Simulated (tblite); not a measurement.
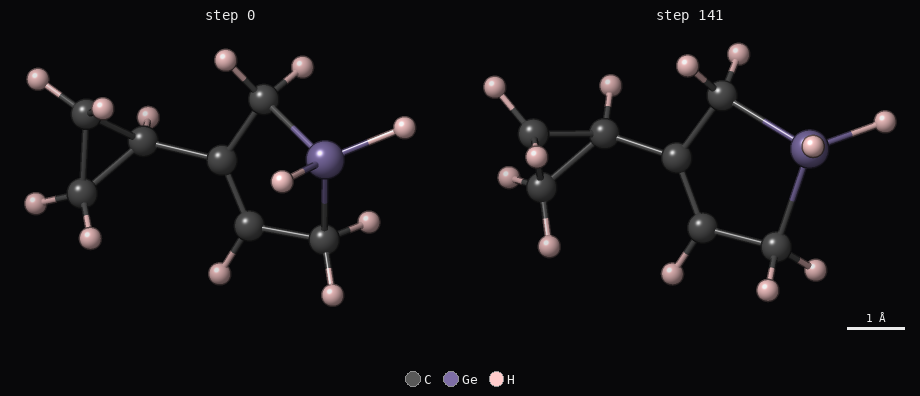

The structure of C7H12Ge before (left) and after (right) a relaxation, at one scale.

Style: ball-and-stick. Shown at a tilt.

These are results of tblite, GFN2-xTB geometry optimisation, gas phase, not measurements. 

**Describe what moved and what it gained.**

Over 141 geometry steps the energy falls by 0.789 eV. The largest move after the best rigid fit is that of an H atom, 1.40 Å. Largest moves by element: H 1.40 Å, C 0.56 Å, Ge 0.55 Å. Near-neighbour distances that change, for instance: C–C 1.566 → 1.483 Å, C–C 1.266 → 1.327 Å, C–H 1.131 → 1.080 Å, C–C 1.469 → 1.510 Å. Bond angles that change, for instance: H–Ge–H 116.1° → 106.4°, Ge–C–H 104.0° → 113.0°, C–C–C 113.9° → 123.0°. Among other motions, torsion angles change about C–C by about 35°, C–Ge by about 30°, C–Ge by about 25°. Cost: 1.9 s on 1 thread of Intel(R) Xeon(R) Processor, with other jobs on the host.
